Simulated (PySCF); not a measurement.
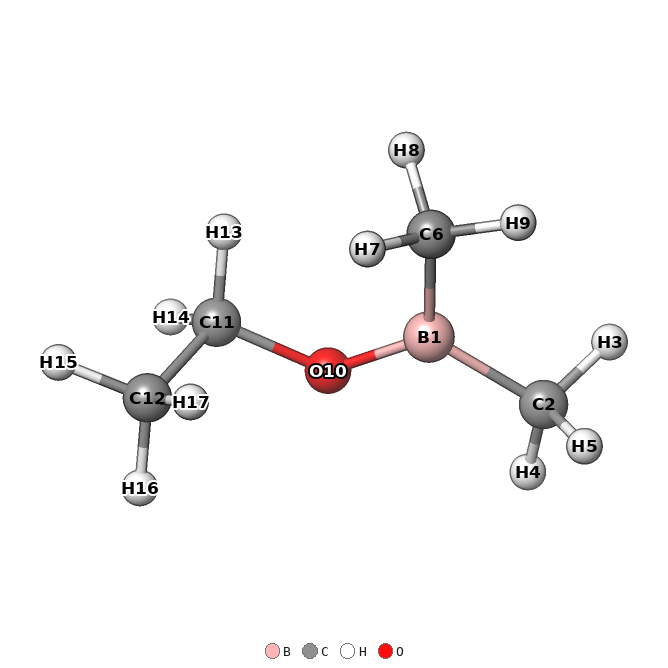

Computed geometry: PBE0-D3(BJ)/def2-SVP optimisation. No frequency run is at hand to confirm it as a minimum. Properties computed with B3LYP/pcJ-1 indirect spin-spin coupling, non-relativistic, gas phase (PySCF 2.14.0). Isotopes: 11B, 13C, 1H, 17O.

Give the spin–spin coupling constants of these pairs, with the number of bonds between them: B1/O10, B1/C2, B1/C6, B1/H3, B1/C11, B1/H9, B1/H5, B1/H8, B1/H4, B1/H7, B1/H14, B1/H13.

```
   pair  bonds apart  J (Hz)
B1, O10            1    −3.7
 B1, C2            1    63.6
 B1, C6            1    57.1
 B1, H3            2    −4.8
B1, C11            2    −1.1
 B1, H9            2    −3.4
 B1, H5            2    −4.7
 B1, H8            2    −5.3
 B1, H4            2    −6.9
 B1, H7            2    −5.2
B1, H14            3     5.2
B1, H13            3     3.6
```

The B3LYP/pcJ-1 indirect spin-spin coupling run behind this (17 atoms in its input) took 63 s on one thread of Arm Neoverse V1, with a peak memory of 1.1 GiB. The host was shared with other jobs.
